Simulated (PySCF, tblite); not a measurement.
# C₅H₁₃BGe₂: geometry, infrared bands and NMR shifts

What infrared bands and NMR shifts should C₅H₁₃BGe₂ (`C#CBC([CH2][GeH3])[CH2][GeH3]`) show?

Computed with tblite 0.8.0 and PySCF 2.14.0, with density-fitted response routines of our own, on a single molecule in the gas phase. Atoms are numbered from 0 throughout.

## Step 1: The starting structure

21 atoms, charge 0, multiplicity 1; geometry from: force field or distance geometry start.

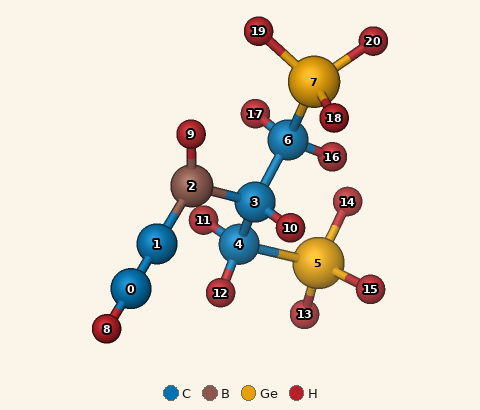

The starting geometry (carbon blue, boron brown, germanium amber, hydrogen red), atoms numbered.

## Step 2: Geometry optimisation with GFN2-xTB

The job: settings as JSON, then the geometry in Å.

```
{"job": {"kind": "relax", "xc": "GFN2-xTB", "basis": "xTB"}, "charge": 0, "multiplicity": 1}
C     -0.899600     3.817200     0.449700
C     -0.354200     2.832700     0.036500
B      0.384000     1.570500    -0.460600
C     -0.065800     0.190200     0.139800
C     -1.477200    -0.161800    -0.266700
Ge    -1.992100    -1.873200     0.490100
C      0.825200    -0.949300    -0.335200
Ge     2.683500    -0.653100     0.178400
H     -1.401900     4.708600     0.800000
H      1.536800     1.687300    -0.720600
H      0.018200     0.263400     1.250200
H     -1.598800    -0.236700    -1.375100
H     -2.161800     0.600100     0.180500
H     -3.499200    -2.146800     0.255400
H     -1.204800    -3.051400    -0.104400
H     -1.656500    -1.797800     2.024300
H      0.436100    -1.867800     0.160000
H      0.757400    -1.071100    -1.417000
H      2.852200     0.095500     1.505700
H      3.463700     0.102200    -0.942900
H      3.345800    -2.041900     0.306200
```

The run is started by

```console
> OMP_NUM_THREADS=1 python probes_run.py task.json out
```

This one command runs all jobs of the session in turn.

What it wrote:

```text
step      E/eV     max force
  0    -606.37233    2.234
  1    -606.49654    4.142
  2    -606.71028    1.125
  3    -606.79061    0.678
  4    -606.83400    0.345
  5    -606.85315    0.373
  6    -606.87628    0.384
  7    -606.89287    0.412
  8    -606.91057    0.332
  9    -606.92326    0.223
 10    -606.93153    0.180
 11    -606.93753    0.160
 12    -606.94443    0.195
 13    -606.95163    0.221
 14    -606.95745    0.179
 15    -606.96156    0.144
 16    -606.96525    0.146
 17    -606.96973    0.168
 18    -606.97429    0.162
 19    -606.97758    0.128
 20    -606.97992    0.117
 21    -606.98261    0.127
 22    -606.98646    0.152
 23    -606.99104    0.158
 24    -606.99495    0.130
 25    -606.99749    0.092
 26    -606.99933    0.098
 27    -607.00109    0.108
 28    -607.00273    0.092
 29    -607.00414    0.072
 30    -607.00536    0.091
 31    -607.00646    0.084
 32    -607.00746    0.079
 33    -607.00830    0.066
 34    -607.00901    0.073
 35    -607.00962    0.055
 36    -607.01013    0.048
 37    -607.01056    0.045
 38    -607.01100    0.057
 39    -607.01153    0.060
 40    -607.01211    0.059
 41    -607.01264    0.051
 42    -607.01307    0.048
 43    -607.01349    0.050
 44    -607.01396    0.054
 45    -607.01444    0.053
 46    -607.01487    0.048
 47    -607.01524    0.046
 48    -607.01565    0.049
 49    -607.01617    0.065
 50    -607.01673    0.057
 51    -607.01720    0.043
 52    -607.01754    0.040
 53    -607.01786    0.049
 54    -607.01827    0.060
 55    -607.01878    0.055
 56    -607.01924    0.045
 57    -607.01955    0.034
 58    -607.01975    0.031
 59    -607.01992    0.034
 60    -607.02012    0.032
 61    -607.02030    0.030
 62    -607.02043    0.029
 63    -607.02054    0.024
 64    -607.02065    0.025
 65    -607.02079    0.025
 66    -607.02093    0.033
 67    -607.02108    0.031
 68    -607.02124    0.027
 69    -607.02143    0.036
 70    -607.02163    0.037
 71    -607.02182    0.030
 72    -607.02200    0.028
 73    -607.02220    0.035
 74    -607.02244    0.043
 75    -607.02270    0.042
 76    -607.02291    0.029
 77    -607.02310    0.028
 78    -607.02336    0.046
 79    -607.02378    0.060
 80    -607.02435    0.065
 81    -607.02492    0.058
 82    -607.02543    0.043
 83    -607.02592    0.057
 84    -607.02641    0.069
 85    -607.02682    0.050
 86    -607.02708    0.039
 87    -607.02730    0.030
 88    -607.02761    0.051
 89    -607.02817    0.063
 90    -607.02854    0.041
 91    -607.02876    0.032
 92    -607.02893    0.037
 93    -607.02923    0.058
 94    -607.02973    0.086
 95    -607.03041    0.087
 96    -607.03098    0.055
 97    -607.03134    0.044
 98    -607.03163    0.067
 99    -607.03205    0.070
100    -607.03282    0.085
101    -607.03362    0.053
102    -607.03407    0.039
103    -607.03433    0.044
104    -607.03473    0.074
105    -607.03538    0.155
106    -607.03635    0.096
107    -607.03721    0.085
108    -607.03754    0.111
109    -607.03832    0.048
110    -607.03874    0.054
111    -607.03973    0.083
112    -607.04075    0.080
113    -607.04179    0.070
114    -607.04228    0.048
115    -607.04273    0.038
116    -607.04313    0.044
117    -607.04348    0.047
118    -607.04375    0.036
119    -607.04410    0.043
120    -607.04451    0.045
121    -607.04494    0.049
122    -607.04523    0.050
123    -607.04550    0.040
124    -607.04572    0.036
125    -607.04592    0.037
126    -607.04609    0.030
127    -607.04623    0.025
128    -607.04635    0.021
129    -607.04645    0.025
130    -607.04656    0.031
131    -607.04666    0.029
132    -607.04675    0.029
133    -607.04683    0.024
134    -607.04690    0.020
135    -607.04696    0.020
136    -607.04700    0.015
137    -607.04702    0.012
138    -607.04704    0.012
139    -607.04706    0.014
140    -607.04709    0.016
141    -607.04713    0.013
142    -607.04717    0.012
143    -607.04721    0.016
144    -607.04726    0.023
145    -607.04733    0.028
146    -607.04742    0.026
147    -607.04754    0.022
148    -607.04765    0.021
149    -607.04775    0.030
150    -607.04786    0.040
151    -607.04798    0.038
152    -607.04811    0.022
153    -607.04822    0.020
154    -607.04832    0.024
155    -607.04844    0.035
156    -607.04860    0.041
157    -607.04880    0.031
158    -607.04900    0.038
159    -607.04914    0.032
160    -607.04925    0.024
161    -607.04936    0.037
162    -607.04948    0.030
163    -607.04957    0.023
164    -607.04962    0.017
165    -607.04965    0.011
166    -607.04968    0.018
167    -607.04970    0.010
168    -607.04972    0.010
```

Hardware: 1 thread of Arm Neoverse V2, shared host.

Relaxation path: (not every step is listed)

| step | energy from step 0 (eV) | largest force (eV/Å) |
| --- | --- | --- |
| 0 | 0.0000 | 2.2341 |
| 1 | -0.1242 | 4.1415 |
| 2 | -0.3379 | 1.1248 |
| 3 | -0.4183 | 0.6777 |
| 4 | -0.4617 | 0.3451 |
| 5 | -0.4808 | 0.3731 |
| 6 | -0.5039 | 0.3841 |
| 7 | -0.5205 | 0.4124 |
| 8 | -0.5382 | 0.3320 |
| 23 | -0.6187 | 0.1584 |
| 38 | -0.6387 | 0.0571 |
| 53 | -0.6455 | 0.0493 |
| 68 | -0.6489 | 0.0275 |
| 83 | -0.6536 | 0.0568 |
| 98 | -0.6593 | 0.0674 |
| 113 | -0.6695 | 0.0703 |
| 128 | -0.6740 | 0.0210 |
| 143 | -0.6749 | 0.0157 |
| 158 | -0.6767 | 0.0382 |
| 163 | -0.6772 | 0.0234 |
| 164 | -0.6773 | 0.0167 |
| 165 | -0.6773 | 0.0114 |
| 166 | -0.6773 | 0.0181 |
| 167 | -0.6774 | 0.0105 |
| 168 | -0.6774 | 0.0097 |

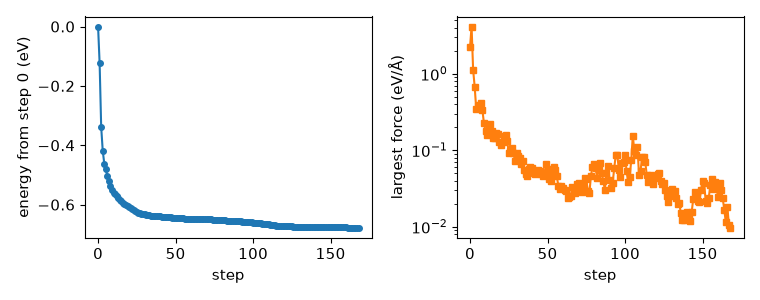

Energy and force, step by step.

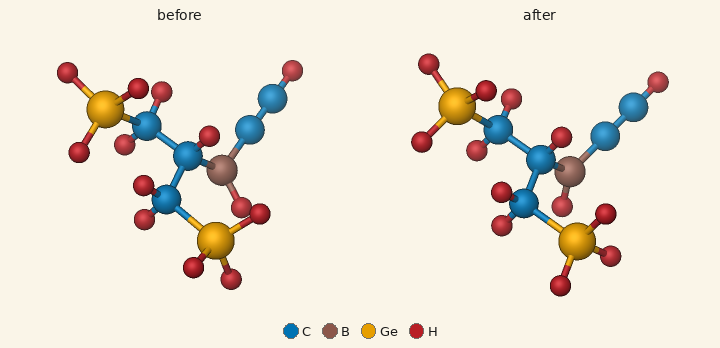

The geometry before (left) and after (right).

Distances of close pairs at the start and the end, largest changes first:

| bond | before (Å) | after (Å) | change (Å) |
| --- | --- | --- | --- |
| Ge5–H15 | 1.572 | 1.497 | -0.075 |
| Ge7–H19 | 1.561 | 1.496 | -0.065 |
| Ge5–H13 | 1.550 | 1.498 | -0.052 |
| Ge7–H20 | 1.544 | 1.499 | -0.045 |
| C1–B2 | 1.544 | 1.500 | -0.044 |
| Ge5–H14 | 1.537 | 1.499 | -0.038 |
| C4–Ge5 | 1.941 | 1.978 | +0.038 |
| Ge7–H18 | 1.533 | 1.496 | -0.037 |

The final coordinates are the input of the step that follows.

## Step 3: Vibrational analysis with GFN2-xTB

The job: settings as JSON, then the geometry in Å.

```
{"job": {"kind": "ir", "xc": "GFN2-xTB", "basis": "xTB"}, "charge": 0, "multiplicity": 1}
C     -0.606200     3.814969     0.541219
C     -0.223653     2.798950     0.014811
B      0.242275     1.524005    -0.623447
C     -0.040842     0.146427     0.106058
C     -1.470372    -0.239112    -0.319396
Ge    -2.143840    -1.891378     0.535247
C      0.947870    -0.962288    -0.249926
Ge     2.779754    -0.544762     0.339439
H     -0.936854     4.704993     0.994798
H      0.739974     1.546079    -1.684695
H     -0.047601     0.261156     1.198145
H     -1.514663    -0.355578    -1.405010
H     -2.156025     0.572661    -0.061683
H     -3.640753    -1.935320     0.504467
H     -1.679800    -3.152063    -0.128821
H     -1.725038    -1.963191     1.970661
H      0.637520    -1.901877     0.223680
H      0.944733    -1.132595    -1.329208
H      2.866060    -0.436554     1.829447
H      3.258715     0.758845    -0.217227
H      3.759820    -1.596424    -0.084329
```

What it wrote:

```text
mode    cm-1     km/mol
  1      26.4      0.11
  2      51.7      0.64
  3      56.5      0.22
  4      89.8      0.00
  5     116.2      0.03
  6     132.1      0.61
  7     136.0      0.96
  8     146.9      0.24
  9     195.6      1.73
 10     266.8      1.97
 11     305.0      2.76
 12     339.7      1.36
 13     414.3      7.81
 14     454.2     14.50
 15     457.9     52.06
 16     494.8     68.58
 17     501.8     99.29
 18     601.0     56.52
 19     649.3     14.38
 20     661.3     42.63
 21     668.8     12.67
 22     732.1     80.47
 23     770.8    132.78
 24     772.3    589.09
 25     785.3    223.72
 26     786.0    260.89
 27     861.0     78.40
 28     861.3     81.39
 29     866.3    138.52
 30     880.8    129.67
 31     909.4      1.53
 32     938.2      6.31
 33     994.6     13.88
 34    1059.1     21.92
 35    1093.9     12.83
 36    1101.4     41.24
 37    1169.1     67.85
 38    1197.6     24.58
 39    1226.1     12.28
 40    1278.8     10.89
 41    1326.1      5.99
 42    1445.8      0.71
 43    1455.5      1.66
 44    1962.9    146.88
 45    1970.9    171.09
 46    2049.3    290.21
 47    2058.1    402.81
 48    2060.2    624.79
 49    2068.6    576.52
 50    2190.3     41.99
 51    2619.3    115.49
 52    2882.6     39.50
 53    2891.4     70.90
 54    2932.3     45.36
 55    2945.4     32.95
 56    2948.9     45.65
 57    3358.9      0.31
```

Hardware: 1 thread of Arm Neoverse V2, shared host.

Which atoms move in the most intense modes:

| cm⁻¹ | km/mol | atoms |
| --- | --- | --- |
| 772 | 589.1 | H14 15 %, H15 11 %, H13 11 % |
| 785 | 223.7 | H20 23 %, H18 20 %, H19 20 % |
| 786 | 260.9 | H15 22 %, C4 18 %, H13 17 %, H12 15 % |
| 1971 | 171.1 | H20 44 %, H18 28 %, H19 27 % |
| 2049 | 290.2 | H14 54 %, H13 32 % |
| 2058 | 402.8 | H15 31 %, H13 26 %, H18 20 %, H20 20 % |
| 2060 | 624.8 | H20 31 %, H15 26 %, H19 25 % |
| 2069 | 576.5 | H18 45 %, H19 43 % |

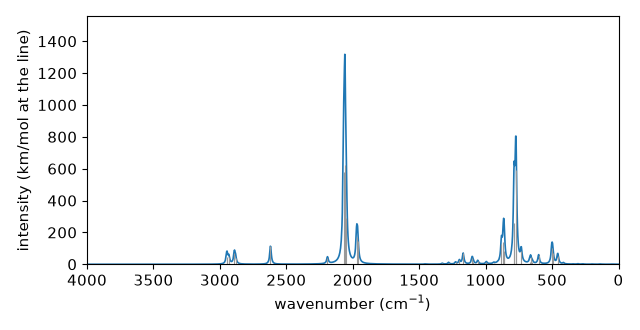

The infrared spectrum from these modes, unscaled. Lines are broadened to a width of 14 cm⁻¹ (Lorentzian).

## Step 4: Shielding tensors: PBE0/pcSseg-1

The job, as its differences from that of step 3:

```diff
@@ -1,2 +1,2 @@
-{"job": {"kind": "ir", "xc": "GFN2-xTB", "basis": "xTB"}, "charge": 0, "multiplicity": 1}
+{"job": {"kind": "nmr", "xc": "PBE0", "basis": "pcSseg-1"}, "charge": 0, "multiplicity": 1}
 C     -0.606200     3.814969     0.541219
```

With the program's defaults for keys left out, this is: GIAO PBE0/pcSseg-1 NMR shielding, non-relativistic, gas phase.

What it wrote:

```text
coarse grid: 78048 points
cycle   1  E = -4375.7177881684  dE = -7.011e-01  |g| = 1.238e+00  |ddm| = 4.240e+00
cycle   2  E = -4375.6504043066  dE =  6.738e-02  |g| = 1.275e+00  |ddm| = 1.364e+00
cycle   3  E = -4375.8211321577  dE = -1.707e-01  |g| = 2.614e-01  |ddm| = 9.260e-01
cycle   4  E = -4375.8341767932  dE = -1.304e-02  |g| = 1.391e-01  |ddm| = 2.717e-01
cycle   5  E = -4375.8387014125  dE = -4.525e-03  |g| = 2.385e-02  |ddm| = 1.004e-01
cycle   6  E = -4375.8388493674  dE = -1.480e-04  |g| = 4.954e-03  |ddm| = 2.669e-02
cycle   7  E = -4375.8388550138  dE = -5.646e-06  |g| = 9.452e-04  |ddm| = 5.490e-03
final grid: 163160 points
cycle   8  E = -4375.8388752849  dE = -6.866e-08  |g| = 1.099e-03  |ddm| = 3.092e-03
cycle   9  E = -4375.8388749605  dE =  3.244e-07  |g| = 1.645e-03  |ddm| = 2.155e-03
cycle  10  E = -4375.8388754734  dE = -5.129e-07  |g| = 4.163e-04  |ddm| = 1.326e-03
cycle  11  E = -4375.8388755156  dE = -4.216e-08  |g| = 4.168e-05  |ddm| = 2.908e-04
cycle  12  E = -4375.8388755160  dE = -4.093e-10  |g| = 8.684e-06  |ddm| = 4.481e-05
converged SCF energy = -4375.8388755160

GIAO shielding tensors (ppm)
atom      isotropic    diamagn.    paramagn.     s11        s22        s33       span
  0 C       53.267     262.440    -209.173      1.119     25.697    132.985    131.866
  1 C       87.553     255.210    -167.658    -20.999    -11.914    295.571    316.570
  2 B       32.656     194.161    -161.505    -38.531     14.759    121.740    160.272
  3 C      146.962     251.824    -104.861    124.528    149.916    166.443     41.915
  4 C      173.690     251.724     -78.034    153.760    170.787    196.521     42.761
  5 Ge    1560.811    2754.678   -1193.868   1448.744   1539.574   1694.114    245.369
  6 C      167.972     251.083     -83.112    154.828    163.296    185.792     30.964
  7 Ge    1565.794    2754.782   -1188.988   1497.127   1505.182   1695.074    197.947
  8 H       27.104      33.660      -6.556     24.621     25.146     31.545      6.924
  9 H       25.266      30.214      -4.948     19.811     26.908     29.078      9.267
 10 H       29.917      35.308      -5.391     25.967     30.556     33.229      7.262
 11 H       31.072      31.676      -0.604     26.227     30.086     36.903     10.676
 12 H       30.588      31.666      -1.078     23.047     30.455     38.263     15.216
 13 H       28.106      28.389      -0.282     21.359     22.349     40.611     19.252
 14 H       27.831      29.079      -1.248     20.755     23.806     38.931     18.177
 15 H       28.245      29.566      -1.321     21.504     24.127     39.104     17.599
 16 H       30.433      32.591      -2.158     23.257     31.466     36.576     13.320
 17 H       30.641      32.250      -1.609     25.415     30.704     35.804     10.388
 18 H       28.368      29.289      -0.921     21.670     23.818     39.617     17.947
 19 H       28.512      28.789      -0.277     21.467     24.443     39.625     18.158
 20 H       28.128      28.322      -0.194     21.253     22.441     40.691     19.438
```

Run time: 92 s. Hardware: 1 thread of Arm Neoverse V2, shared host; peak memory 1.2 GiB.

Shifts follow as δ = σ(reference) − σ, with reference shieldings (ppm) from runs at the same level and on the same kind of geometry: 1H TMS 31.72, 13C TMS 186.9, 11B BF3·OEt2 100.1, 73Ge GeMe4 1331. The references are single molecules in the gas phase. Atoms listed in one row are averaged.

| atoms | environment | σ (ppm) | δ (ppm) |
| --- | --- | --- | --- |
| C0 | terminal alkyne carbon | 53.3 | 133.7 |
| C1 | alkyne carbon | 87.6 | 99.4 |
| C3 | sp3 CH bonded to B | 147.0 | 40.0 |
| C4, C6 | sp3 CH2 bonded to Ge | 170.8 | 16.1 |
| H9 | hydrogen on a boron bonded to 2 C | 25.27 | 6.45 |
| H8 | hydrogen on a terminal alkyne carbon | 27.10 | 4.61 |
| H13, H14, H15, H18, H19, H20 | hydrogen on a germanium bonded to C | 28.20 | 3.52 |
| H10 | hydrogen on an sp3 CH bonded to B | 29.92 | 1.80 |
| H12, H17 | hydrogen on an sp3 CH2 bonded to Ge | 30.61 | 1.10 |
| H11, H16 | hydrogen on an sp3 CH2 bonded to Ge | 30.75 | 0.96 |
| B2 | boron bonded to 2 C, H | 32.7 | 67.4 |
| Ge5, Ge7 | germanium bonded to C, 3 H | 1563 | -232 |

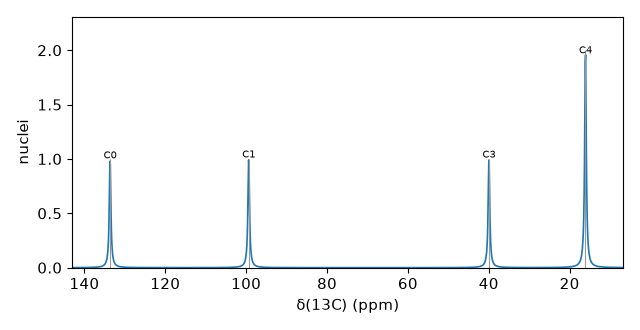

13C lines at the computed shifts, without couplings. Lines are broadened to a width of 0.47 ppm (Lorentzian).

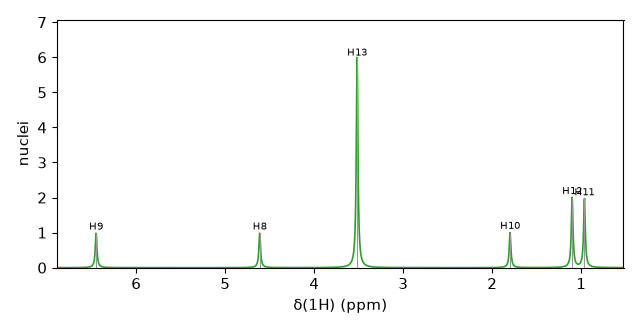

1H lines at the computed shifts, without couplings. Lines are broadened to a width of 0.02 ppm (Lorentzian).

Charges from the same density, by scheme (e):

| atoms | Mulliken | IAO | Hirshfeld | ESP fit |
| --- | --- | --- | --- | --- |
| C0 | -0.24 | -0.17 | -0.07 | -0.27 |
| C1 | -0.03 | -0.13 | -0.11 | -0.23 |
| B2 | 0.39 | 0.14 | 0.16 | 0.33 |
| C3 | -0.47 | -0.22 | -0.09 | 0.10 |
| C4, C6 | -0.45 | -0.48 | -0.14 | -0.35 |
| Ge5, Ge7 | 0.23 | 0.47 | 0.30 | 0.26 |

IAO charges:

C0 -0.17; C1 -0.13; B2 0.14; C3 -0.22; C4 -0.47; Ge5 0.47; C6 -0.48; Ge7 0.47; H8 0.21; H9 0.02; H10 0.13; H11 0.14; H12 0.15; H13 -0.09; H14 -0.09; H15 -0.09; H16 0.14; H17 0.14; H18 -0.09; H19 -0.09; H20 -0.09

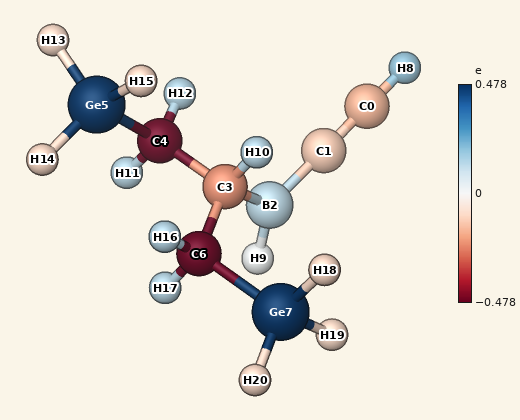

IAO charges, as colours on the atoms.

Mayer bond orders: C0–C1 2.46, C1–B2 1.06, B2–C3 0.92, C3–C4 1.00, C4–Ge5 0.91, C3–C6 1.00, C6–Ge7 0.95.

## Step 5: What came out

| quantity | value |
| --- | --- |
| strongest single infrared mode (GFN2-xTB) | 2060 cm⁻¹, 625 km/mol |
| zero-point energy (GFN2-xTB) | 91.8 kcal/mol |
| 13C shifts against TMS (PBE0/pcSseg-1, means over atoms taken as alike) | 133.7, 99.4, 40.0, 16.1 ppm |
| 1H shifts against TMS (PBE0/pcSseg-1, means over atoms taken as alike) | 6.45, 4.61, 3.52, 1.80, 1.10, 0.96 ppm |
| 11B shifts against BF3·OEt2 (PBE0/pcSseg-1) | 67.4 ppm |
| 73Ge shifts against GeMe4 (PBE0/pcSseg-1, means over atoms taken as alike) | -232 ppm |

What this shows: Relaxing lowered the energy by 0.677 eV in 168 steps; the close pair that moved most is Ge5–H15, from 1.572 to 1.497 Å. No mode is imaginary among the 57: a minimum at this level. Unscaled tight-binding wavenumbers are off by several per cent, some by more. Its intensities can rank the bands wrongly. At PBE0/pcSseg-1: Shielding is most anisotropic at C1 (span 317 ppm, paramagnetic term -168 ppm). Spin-orbit coupling is left out, which matters for shieldings and couplings at and beside the heavy atoms.
